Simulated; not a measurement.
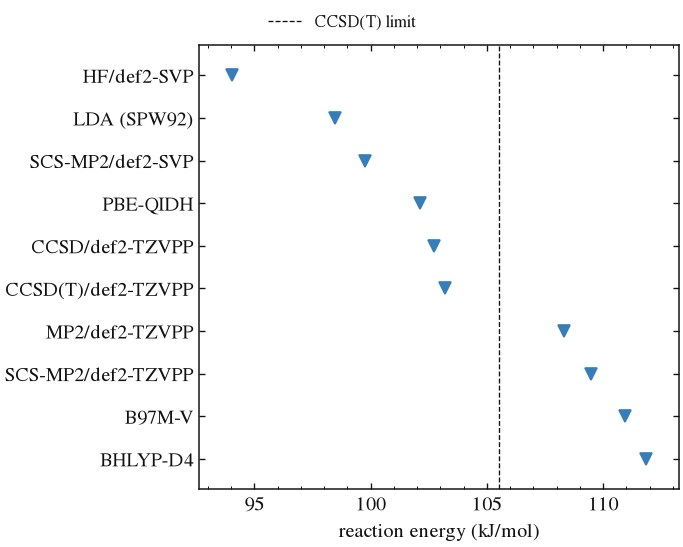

Electronic reaction energy of C₂H₈BFSi (CB(C)[SiH2]F) + H₂ ([H][H]) → C₂H₉BSi (CB(C)[SiH3]) + HF (F) (SMILES in brackets) at several levels (functionals in def2-TZVPP unless a basis is named), isolated molecules at PBE0-D4 triple-zeta geometries, minima by their frequencies, no zero-point or thermal terms. The line is frozen-core CCSD(T) at the basis limit (MP2 extrapolated from triple and quadruple zeta, plus CCSD(T) less MP2 in a smaller set). PBE-QIDH holds a correlation term that converges slowly with the basis, so part of the distance to the limit is basis error. No dispersion term is added to PBE-QIDH. The distance of HF/def2-SVP, SCS-MP2/def2-SVP, CCSD/def2-TZVPP, CCSD(T)/def2-TZVPP, MP2/def2-TZVPP and SCS-MP2/def2-TZVPP to the limit includes basis error.

### Which level comes closest to the line (CCSD(T) limit), and which misses most?

Closest CCSD(T)/def2-TZVPP (103.2 kJ/mol), against 105.5 kJ/mol; farthest HF/def2-SVP (94.1 kJ/mol).

### What range do the values span, the line included?

From 94.1 kJ/mol (HF/def2-SVP) to 111.8 kJ/mol (BHLYP-D4).

Known limits of this run: one conformer of each flexible molecule.
